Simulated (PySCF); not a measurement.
# Solver options tried on AsBr (triplet), part 4 of 4

PySCF 2.14.0; each run moves one setting of the base script, with the edits that it forces. Earlier steps stand in the parts before.

## 6. Level shift 0.3 hartree

Edit 4 changes level shift: none → 0.3 hartree.

The input, input.py:

```python
from pyscf import gto, scf, mcscf

mol = gto.M(
    atom='As 0 0 0; Br 0 0 2.29',
    basis='cc-pvdz',
    charge=0,
    spin=2,
    symmetry=True,
    verbose=4,
)
mf = scf.ROHF(mol)
mf.level_shift = 0.3
mf.kernel()
mc = mcscf.CASCI(mf, 5, 6)
mc.kernel()
mc.analyze()
mf.dip_moment()
print('orbital energies (hartree):', mf.mo_energy[..., max(0, mol.nelec[1]-3):mol.nelec[0]+3].round(4))
```

On the command line:

```console
$ OMP_NUM_THREADS=1 python input.py
```

The log of the run:

```text
[... 34 set-up lines left out, the same as in an earlier log ...]
level_shift factor = 0.3
[... 13 set-up lines left out, the same as in an earlier log ...]
init E= -4804.70942008206
HOMO (E1y) = 0.014187065910406  LUMO (A1) = 0.219603471570129
cycle= 1 E= -4806.54887480103  delta_E= -1.84  |g|= 0.222  |ddm|=    1
HOMO (E1y) = -0.0439848170673942  LUMO (A1) = 0.361913748239773
cycle= 2 E= -4806.57134982717  delta_E= -0.0225  |g|= 0.0555  |ddm|= 0.223
HOMO (E1y) = -0.0094870941115448  LUMO (A1) = 0.386410022722746
cycle= 3 E= -4806.57413199362  delta_E= -0.00278  |g|= 0.0263  |ddm|= 0.0674
HOMO (E1y) = -0.0113572110496667  LUMO (A1) = 0.388292846246191
cycle= 4 E= -4806.57494889344  delta_E= -0.000817  |g|= 0.0125  |ddm|= 0.0387
HOMO (E1y) = -0.0116626895938738  LUMO (A1) = 0.388041144169286
cycle= 5 E= -4806.5751662414  delta_E= -0.000217  |g|= 0.00615  |ddm|= 0.0196
HOMO (E1y) = -0.0117860741160218  LUMO (A1) = 0.388176277067688
cycle= 6 E= -4806.57522309152  delta_E= -5.69e-05  |g|= 0.00264  |ddm|= 0.0108
HOMO (E1y) = -0.0116911125364256  LUMO (A1) = 0.388166452391107
cycle= 7 E= -4806.57523475072  delta_E= -1.17e-05  |g|= 0.00112  |ddm|= 0.00531
HOMO (E1y) = -0.0116102235264928  LUMO (A1) = 0.388200441914976
cycle= 8 E= -4806.57523681778  delta_E= -2.07e-06  |g|= 0.000447  |ddm|= 0.00245
HOMO (E1y) = -0.0116010126722221  LUMO (A1) = 0.388183595916819
cycle= 9 E= -4806.57523711828  delta_E= -3.01e-07  |g|= 0.000176  |ddm|= 0.00102
HOMO (E1y) = -0.0115957732927803  LUMO (A1) = 0.388188863607672
cycle= 10 E= -4806.57523716026  delta_E= -4.2e-08  |g|= 6.35e-05  |ddm|= 0.000394
HOMO (E1y) = -0.011598321868276  LUMO (A1) = 0.388187460685634
cycle= 11 E= -4806.57523716547  delta_E= -5.22e-09  |g|= 2.18e-05  |ddm|= 0.000141
HOMO (E1y) = -0.0115970956783475  LUMO (A1) = 0.388187781729075
cycle= 12 E= -4806.57523716608  delta_E= -6.11e-10  |g|= 8.03e-06  |ddm|= 4.81e-05
HOMO (E1y) = -0.161598115611494  LUMO (A1) = 0.0881874948110841
Extra cycle  E= -4806.57523716615  delta_E= -7.19e-11  |g|= 2.9e-06  |ddm|= 1.86e-05
converged SCF energy = -4806.57523716615
Symmetries of active orbitals: E1x E1y E1x E1y A1
Active space CI wfn symmetry = A2

******** <class 'pyscf.mcscf.casci_symm.SymAdaptedCASCI'> ********
CAS (4e+2e, 5o), ncore = 31, nvir = 18
natorb = False
canonicalization = True
sorting_mo_energy = False
******** <class 'pyscf.fci.direct_spin1_symm.FCISolver'> ********
max. cycles = 200
conv_tol = 1e-08
davidson only = False
linear dependence = 1e-12
level shift = 0.001
max iter space = 12
nroots = 1
pspace_size = 400
spin = None
Input CI wfn symmetry = A2
Density matrix diagonal elements [1.99923557e+00 1.99923557e+00 1.00035156e+00 1.00035156e+00
 8.25742013e-04]
CASCI converged
CASCI E = -4806.57580230396  E(CI) = -6.94692931951249  S^2 = 2.0000000
Natural occ [1.99925133e+00 1.99925133e+00 1.00033580e+00 1.00033580e+00
 8.25742013e-04]
Natural orbital (expansion on meta-Lowdin AOs) in CAS space
               #1        #2        #3        #4        #5
0 As 1s          0.00000  -0.00000   0.00000  -0.00000  -0.00028
0 As 2s         -0.00000   0.00000  -0.00000   0.00000   0.00115
0 As 3s          0.00000  -0.00000   0.00000   0.00000   0.00164
0 As 4s          0.00000   0.00000   0.00000   0.00000   0.19769
0 As 5s          0.00000   0.00000   0.00000   0.00000   0.01003
0 As 2px         0.00010   0.00000   0.00095   0.00000  -0.00000
0 As 2py         0.00000   0.00010   0.00000   0.00095  -0.00000
0 As 2pz        -0.00000   0.00000   0.00000  -0.00000   0.00066
0 As 3px        -0.00135  -0.00000  -0.00532  -0.00000   0.00000
0 As 3py        -0.00000  -0.00135  -0.00000  -0.00532  -0.00000
0 As 3pz        -0.00000   0.00000  -0.00000  -0.00000  -0.00408
0 As 4px         0.22766   0.00000   0.97239  -0.00000   0.00000
0 As 4py        -0.00000   0.22766   0.00000   0.97239   0.00000
0 As 4pz         0.00000   0.00000   0.00000   0.00000   0.77463
0 As 5px        -0.01079   0.00000  -0.02592   0.00000  -0.00000
0 As 5py         0.00000  -0.01079  -0.00000  -0.02592   0.00000
0 As 5pz         0.00000   0.00000   0.00000   0.00000   0.16304
0 As 3dxy       -0.00000   0.00000   0.00000  -0.00000  -0.00000
0 As 3dyz        0.00000  -0.00196   0.00000  -0.00072   0.00000
0 As 3dz^2       0.00000  -0.00000   0.00000   0.00000   0.00213
0 As 3dxz       -0.00196   0.00000  -0.00072  -0.00000   0.00000
0 As 3dx2-y2    -0.00000   0.00000  -0.00000  -0.00000   0.00000
0 As 4dxy       -0.00000   0.00000   0.00000   0.00000  -0.00000
0 As 4dyz        0.00000   0.04260  -0.00000  -0.00194   0.00000
0 As 4dz^2       0.00000   0.00000   0.00000   0.00000  -0.07946
0 As 4dxz        0.04260   0.00000  -0.00194   0.00000  -0.00000
0 As 4dx2-y2     0.00000  -0.00000   0.00000  -0.00000   0.00000
1 Br 1s         -0.00000  -0.00000  -0.00000  -0.00000   0.00049
1 Br 2s          0.00000   0.00000   0.00000   0.00000  -0.00187
1 Br 3s          0.00000  -0.00000   0.00000   0.00000  -0.01831
1 Br 4s         -0.00000   0.00000  -0.00000   0.00000  -0.18835
1 Br 5s         -0.00000  -0.00000  -0.00000  -0.00000  -0.05413
1 Br 2px         0.00087  -0.00000  -0.00038   0.00000   0.00000
1 Br 2py        -0.00000   0.00087   0.00000  -0.00038   0.00000
1 Br 2pz        -0.00000   0.00000  -0.00000   0.00000   0.00067
1 Br 3px        -0.01032   0.00000   0.00204  -0.00000   0.00000
1 Br 3py         0.00000  -0.01032  -0.00000   0.00204   0.00000
1 Br 3pz         0.00000   0.00000   0.00000  -0.00000  -0.00474
1 Br 4px         0.97213  -0.00000  -0.22834  -0.00000   0.00000
1 Br 4py        -0.00000   0.97213   0.00000  -0.22834  -0.00000
1 Br 4pz         0.00000   0.00000  -0.00000   0.00000   0.51526
1 Br 5px         0.01023  -0.00000  -0.03230  -0.00000   0.00000
1 Br 5py         0.00000   0.01023  -0.00000  -0.03230  -0.00000
1 Br 5pz         0.00000   0.00000   0.00000   0.00000   0.14066
1 Br 3dxy        0.00000  -0.00000  -0.00000   0.00000   0.00000
1 Br 3dyz        0.00000   0.00061  -0.00000   0.00063   0.00000
1 Br 3dz^2      -0.00000   0.00000  -0.00000  -0.00000  -0.00086
1 Br 3dxz        0.00061   0.00000   0.00063  -0.00000   0.00000
1 Br 3dx2-y2     0.00000  -0.00000   0.00000   0.00000   0.00000
1 Br 4dxy       -0.00000   0.00000   0.00000   0.00000   0.00000
1 Br 4dyz       -0.00000  -0.03137   0.00000  -0.02379   0.00000
1 Br 4dz^2      -0.00000  -0.00000  -0.00000  -0.00000   0.06163
1 Br 4dxz       -0.03137   0.00000  -0.02379   0.00000   0.00000
1 Br 4dx2-y2     0.00000  -0.00000   0.00000  -0.00000   0.00000
<mo_coeff-mcscf|mo_coeff-hf>  1      1        1.00000000
<mo_coeff-mcscf|mo_coeff-hf>  2      2        1.00000000
<mo_coeff-mcscf|mo_coeff-hf>  3      3        1.00000000
<mo_coeff-mcscf|mo_coeff-hf>  4      4        1.00000000
<mo_coeff-mcscf|mo_coeff-hf>  5      5        1.00000000
<mo_coeff-mcscf|mo_coeff-hf>  6      6        1.00000000
<mo_coeff-mcscf|mo_coeff-hf>  7      7        1.00000000
<mo_coeff-mcscf|mo_coeff-hf>  8      8        1.00000000
<mo_coeff-mcscf|mo_coeff-hf>  9      9        1.00000000
<mo_coeff-mcscf|mo_coeff-hf>  10     10       1.00000000
<mo_coeff-mcscf|mo_coeff-hf>  11     11       1.00000000
<mo_coeff-mcscf|mo_coeff-hf>  12     12       1.00000000
<mo_coeff-mcscf|mo_coeff-hf>  13     13       1.00000000
<mo_coeff-mcscf|mo_coeff-hf>  14     14       1.00000000
<mo_coeff-mcscf|mo_coeff-hf>  15     15       1.00000000
<mo_coeff-mcscf|mo_coeff-hf>  16     16       1.00000000
<mo_coeff-mcscf|mo_coeff-hf>  17     17       1.00000000
<mo_coeff-mcscf|mo_coeff-hf>  18     18       1.00000000
<mo_coeff-mcscf|mo_coeff-hf>  19     19       1.00000000
<mo_coeff-mcscf|mo_coeff-hf>  20     20       1.00000000
<mo_coeff-mcscf|mo_coeff-hf>  21     21       1.00000000
<mo_coeff-mcscf|mo_coeff-hf>  22     22       1.00000000
<mo_coeff-mcscf|mo_coeff-hf>  23     23       1.00000000
<mo_coeff-mcscf|mo_coeff-hf>  24     24       1.00000000
<mo_coeff-mcscf|mo_coeff-hf>  25     25       1.00000000
<mo_coeff-mcscf|mo_coeff-hf>  26     26       1.00000000
<mo_coeff-mcscf|mo_coeff-hf>  27     27       1.00000000
<mo_coeff-mcscf|mo_coeff-hf>  28     28       1.00000000
<mo_coeff-mcscf|mo_coeff-hf>  29     29       0.99999892
<mo_coeff-mcscf|mo_coeff-hf>  30     30       0.99999697
<mo_coeff-mcscf|mo_coeff-hf>  31     31       0.99999797
<mo_coeff-mcscf|mo_coeff-hf>  32     32       1.00000000
<mo_coeff-mcscf|mo_coeff-hf>  33     33       1.00000000
<mo_coeff-mcscf|mo_coeff-hf>  34     34       1.00000000
<mo_coeff-mcscf|mo_coeff-hf>  35     35       1.00000000
<mo_coeff-mcscf|mo_coeff-hf>  36     36       1.00000000
<mo_coeff-mcscf|mo_coeff-hf>  37     37       0.99999492
<mo_coeff-mcscf|mo_coeff-hf>  38     38       0.99999410
<mo_coeff-mcscf|mo_coeff-hf>  39     39       0.99997128
<mo_coeff-mcscf|mo_coeff-hf>  40     40       0.99997128
<mo_coeff-mcscf|mo_coeff-hf>  41     41       0.99997130
<mo_coeff-mcscf|mo_coeff-hf>  42     42       0.99997130
<mo_coeff-mcscf|mo_coeff-hf>  43     43       0.99999592
<mo_coeff-mcscf|mo_coeff-hf>  44     44       0.99999594
<mo_coeff-mcscf|mo_coeff-hf>  45     45       0.99999594
<mo_coeff-mcscf|mo_coeff-hf>  46     46       0.99999943
<mo_coeff-mcscf|mo_coeff-hf>  47     47       0.99999943
<mo_coeff-mcscf|mo_coeff-hf>  48     48       0.99999799
<mo_coeff-mcscf|mo_coeff-hf>  49     49       0.99999594
<mo_coeff-mcscf|mo_coeff-hf>  50     50       0.99999594
<mo_coeff-mcscf|mo_coeff-hf>  51     51       0.99999788
<mo_coeff-mcscf|mo_coeff-hf>  52     52       0.99999853
<mo_coeff-mcscf|mo_coeff-hf>  53     53       0.99999853
<mo_coeff-mcscf|mo_coeff-hf>  54     54       0.99999938
** Largest CI components **
  [alpha occ-orbitals] [beta occ-orbitals]            CI coefficient
  [0 1 2 3]            [0 1]                          -0.999602504984
 ** Mulliken pop on meta-lowdin orthogonal AOs  **
 ** Mulliken pop  **
pop of  0 As 1s           2.00000
pop of  0 As 2s           1.99999
pop of  0 As 3s           1.99975
pop of  0 As 4s           1.91248
pop of  0 As 5s           0.00349
pop of  0 As 2px          2.00000
pop of  0 As 2py          2.00000
pop of  0 As 2pz          2.00000
pop of  0 As 3px          1.99996
pop of  0 As 3py          1.99996
pop of  0 As 3pz          1.99994
pop of  0 As 4px          1.04954
pop of  0 As 4py          1.04954
pop of  0 As 4pz          0.73268
pop of  0 As 5px          0.00093
pop of  0 As 5py          0.00093
pop of  0 As 5pz          0.00864
pop of  0 As 3dxy         1.99995
pop of  0 As 3dyz         1.99994
pop of  0 As 3dz^2        1.99987
pop of  0 As 3dxz         1.99994
pop of  0 As 3dx2-y2      1.99995
pop of  0 As 4dxy         0.00005
pop of  0 As 4dyz         0.00368
pop of  0 As 4dz^2        0.01325
pop of  0 As 4dxz         0.00368
pop of  0 As 4dx2-y2      0.00005
pop of  1 Br 1s           2.00000
pop of  1 Br 2s           1.99995
pop of  1 Br 3s           1.99893
pop of  1 Br 4s           1.92044
pop of  1 Br 5s           0.00169
pop of  1 Br 2px          2.00000
pop of  1 Br 2py          2.00000
pop of  1 Br 2pz          2.00000
pop of  1 Br 3px          1.99997
pop of  1 Br 3py          1.99997
pop of  1 Br 3pz          1.99991
pop of  1 Br 4px          1.94176
pop of  1 Br 4py          1.94176
pop of  1 Br 4pz          1.39753
pop of  1 Br 5px          0.00128
pop of  1 Br 5py          0.00128
pop of  1 Br 5pz          0.00165
pop of  1 Br 3dxy         1.99998
pop of  1 Br 3dyz         1.99998
pop of  1 Br 3dz^2        1.99996
pop of  1 Br 3dxz         1.99998
pop of  1 Br 3dx2-y2      1.99998
pop of  1 Br 4dxy         0.00002
pop of  1 Br 4dyz         0.00255
pop of  1 Br 4dz^2        0.01067
pop of  1 Br 4dxz         0.00255
pop of  1 Br 4dx2-y2      0.00002
 ** Mulliken atomic charges  **
charge of    0As =      0.22181
charge of    1Br =     -0.22181
Mulliken spin population analysis on meta-Lowdin AOs:
 ** Mulliken pop on meta-lowdin orthogonal AOs  **
 ** Mulliken pop  **
pop of  0 As 1s          -0.00000
pop of  0 As 2s          -0.00000
pop of  0 As 3s          -0.00000
pop of  0 As 4s          -0.00000
pop of  0 As 5s          -0.00000
pop of  0 As 2px          0.00000
pop of  0 As 2py          0.00000
pop of  0 As 2pz          0.00000
pop of  0 As 3px          0.00003
pop of  0 As 3py          0.00003
pop of  0 As 3pz          0.00000
pop of  0 As 4px          0.94517
pop of  0 As 4py          0.94517
pop of  0 As 4pz          0.00000
pop of  0 As 5px          0.00067
pop of  0 As 5py          0.00067
pop of  0 As 5pz          0.00000
pop of  0 As 3dxy         0.00000
pop of  0 As 3dyz         0.00000
pop of  0 As 3dz^2       -0.00000
pop of  0 As 3dxz         0.00000
pop of  0 As 3dx2-y2      0.00000
pop of  0 As 4dxy         0.00000
pop of  0 As 4dyz         0.00000
pop of  0 As 4dz^2       -0.00000
pop of  0 As 4dxz         0.00000
pop of  0 As 4dx2-y2      0.00000
pop of  1 Br 1s           0.00000
pop of  1 Br 2s           0.00000
pop of  1 Br 3s           0.00000
pop of  1 Br 4s           0.00000
pop of  1 Br 5s           0.00000
pop of  1 Br 2px          0.00000
pop of  1 Br 2py          0.00000
pop of  1 Br 2pz         -0.00000
pop of  1 Br 3px          0.00000
pop of  1 Br 3py          0.00000
pop of  1 Br 3pz          0.00000
pop of  1 Br 4px          0.05251
pop of  1 Br 4py          0.05251
pop of  1 Br 4pz         -0.00000
pop of  1 Br 5px          0.00104
pop of  1 Br 5py          0.00104
pop of  1 Br 5pz         -0.00000
pop of  1 Br 3dxy         0.00000
pop of  1 Br 3dyz         0.00000
pop of  1 Br 3dz^2        0.00000
pop of  1 Br 3dxz         0.00000
pop of  1 Br 3dx2-y2      0.00000
pop of  1 Br 4dxy         0.00000
pop of  1 Br 4dyz         0.00057
pop of  1 Br 4dz^2        0.00000
pop of  1 Br 4dxz         0.00057
pop of  1 Br 4dx2-y2      0.00000
 ** Mulliken atomic charges  **
charge of    0As =     31.10825
charge of    1Br =     34.89175
spop of 0 As 1s        -0.00000
spop of 0 As 2s        -0.00000
spop of 0 As 3s        -0.00000
spop of 0 As 4s        -0.00000
spop of 0 As 5s        -0.00000
spop of 0 As 2px        0.00000
spop of 0 As 2py        0.00000
spop of 0 As 2pz        0.00000
spop of 0 As 3px        0.00003
spop of 0 As 3py        0.00003
spop of 0 As 3pz        0.00000
spop of 0 As 4px        0.94517
spop of 0 As 4py        0.94517
spop of 0 As 4pz        0.00000
spop of 0 As 5px        0.00067
spop of 0 As 5py        0.00067
spop of 0 As 5pz        0.00000
spop of 0 As 3dxy       0.00000
spop of 0 As 3dyz       0.00000
spop of 0 As 3dz^2     -0.00000
spop of 0 As 3dxz       0.00000
spop of 0 As 3dx2-y2    0.00000
spop of 0 As 4dxy       0.00000
spop of 0 As 4dyz       0.00000
spop of 0 As 4dz^2     -0.00000
spop of 0 As 4dxz       0.00000
spop of 0 As 4dx2-y2    0.00000
spop of 1 Br 1s         0.00000
spop of 1 Br 2s         0.00000
spop of 1 Br 3s         0.00000
spop of 1 Br 4s         0.00000
spop of 1 Br 5s         0.00000
spop of 1 Br 2px        0.00000
spop of 1 Br 2py        0.00000
spop of 1 Br 2pz       -0.00000
spop of 1 Br 3px        0.00000
spop of 1 Br 3py        0.00000
spop of 1 Br 3pz        0.00000
spop of 1 Br 4px        0.05251
spop of 1 Br 4py        0.05251
spop of 1 Br 4pz       -0.00000
spop of 1 Br 5px        0.00104
spop of 1 Br 5py        0.00104
spop of 1 Br 5pz       -0.00000
spop of 1 Br 3dxy       0.00000
spop of 1 Br 3dyz       0.00000
spop of 1 Br 3dz^2      0.00000
spop of 1 Br 3dxz       0.00000
spop of 1 Br 3dx2-y2    0.00000
spop of 1 Br 4dxy       0.00000
spop of 1 Br 4dyz       0.00057
spop of 1 Br 4dz^2      0.00000
spop of 1 Br 4dxz       0.00057
spop of 1 Br 4dx2-y2    0.00000
Mulliken atomic spins:
spin of  0As =      1.89175
spin of  1Br =      0.10825
Dipole moment(X, Y, Z, Debye):  0.00000,  0.00000, -1.66719
orbital energies (hartree): [-0.4541 -0.4397 -0.4397 -0.1616 -0.1616  0.0882  0.4233  0.4855]
```

Wall time 1.7 s (1 thread of Arm Neoverse V1, shared host).

This run: E(SCF) = -4806.575237 Eh (no change), 12 cycles, E(CAS) − E(SCF) = -0.00057 Eh, μ = 1.67 D (of the SCF density).

Natural occupations of the active orbitals: 2.00, 2.00, 1.00, 1.00, 0.00. All lie within 0.1 of a whole number.

## 7. Side by side

The summary covers parts 1 to 4.

| run | E(SCF) (hartree) | from base (eV) | cycles | SCF dipole (D) | after the SCF |
| --- | --- | --- | --- | --- | --- |
| base | -4806.575237 | 0 | 9 | 1.67 | CASCI correlation -0.015 eV |
| second-order solver on | -4806.575237 | 0.0000 | 3 macro | 1.67 | CASCI correlation -0.015 eV |
| initial guess core | -4806.575237 | 0.0000 | 9 | 1.67 | CASCI correlation -0.015 eV |
| convergence threshold 1e-13 hartree | -4806.575237 | 0.0000 | 15 | 1.67 | CASCI correlation -0.015 eV |
| level shift 0.3 hartree | -4806.575237 | 0.0000 | 12 | 1.67 | CASCI correlation -0.015 eV |

Wall time on 1 thread of Arm Neoverse V1, shared host, start-up included: base 1.6 s; second-order solver on 1.6 s; initial guess core 1.6 s; convergence threshold 1e-13 hartree 1.6 s; level shift 0.3 hartree 1.7 s.

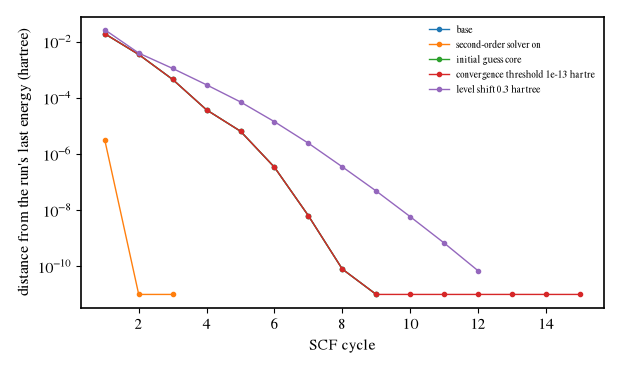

How each run approaches its own final energy.

In words: The SCF energy stays the same, to the digits that matter, with second-order solver on or initial guess core or convergence threshold 1e-13 hartree or level shift 0.3 hartree. PySCF falls back to minao for a guess that it doesn't know or can't read, so that run repeats the base. The base needs 9 cycles and the run with level shift 0.3 hartree needs 12.
